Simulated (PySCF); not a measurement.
## Single-point calculation, with input and output: HfF (charge +1)

- system: HfF, charge +1, SMILES [F][Hf+]
- method: RKS PBE0-D4/def2-QZVPP (PySCF 2.14.0)

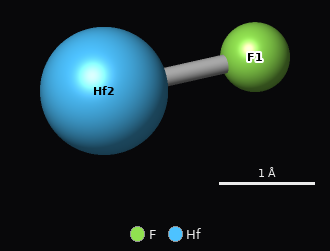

The structure as given in the input (ball-and-stick view, seen at an oblique angle; atoms are numbered from 1 in the order of the input). Sticks mark near contacts. Bond lengths as drawn: F–Hf 1.76 Å.

## Input
```python
import json, numpy as np
from pyscf import gto, scf, dft, mp, cc, lib
mol = gto.M(atom="""
F      0.000000     0.000000     0.000000
Hf     0.000000     0.000000     1.755100
""", basis='def2-QZVPP', ecp={'Hf': 'def2-QZVPP'}, charge=1, spin=0, verbose=3, max_memory=7000)
def mean_field(mol):
    mf = dft.RKS(mol, xc='pbe0')
    mf.grids.level = 3
    mf.disp = "d4"
    mf.conv_tol = 1e-10; mf.chkfile = None; mf.max_cycle = 100
    return mf
last = {}
def solved(mol):
    mf = mean_field(mol); mf.kernel(last.get('dm'))
    if not mf.converged: mf = mf.newton().run(mf.mo_coeff, mf.mo_occ).undo_soscf()
    assert mf.converged
    last['dm'] = mf.make_rdm1()
    return mf
out = {}
def energy(mol, gradient=False):
    mf = out['mf'] = solved(mol)
    e = mf.e_tot
    out.update(e=e, ref=mf.e_tot)
    if not gradient: return e
    return e, mf.nuc_grad_method().kernel()
print('Total energy: %.8f Eh' % energy(mol))
mf = out.pop('mf')
out['dipole'] = mf.dip_moment(unit='Debye').tolist()
out['x'] = mol.atom_coords(unit='angstrom').tolist()
json.dump(out, open('result.json', 'w'))
```

Command:
```bash
OMP_NUM_THREADS=4 python input.py
```

## Output
```
converged SCF energy = -147.503018511896
Total energy: -147.50301851 Eh
WARN: System has nonzero charge 1; the dipole moment is origin-dependent.
Location of origin: [0. 0. 0.]
Dipole moment(X, Y, Z, Debye): -0.00000, -0.00000, 10.30266
```

## Key numbers

```tsv
quantity	value
outcome	converged
total energy	−4013.7616 eV
hardware	4 threads of Intel Xeon @ 2.50GHz (Skylake/Cascade Lake), 12 GiB of memory available, shared host
wall time	5.1 s (CPU time 28 s)
peak memory	0.67 GiB
```
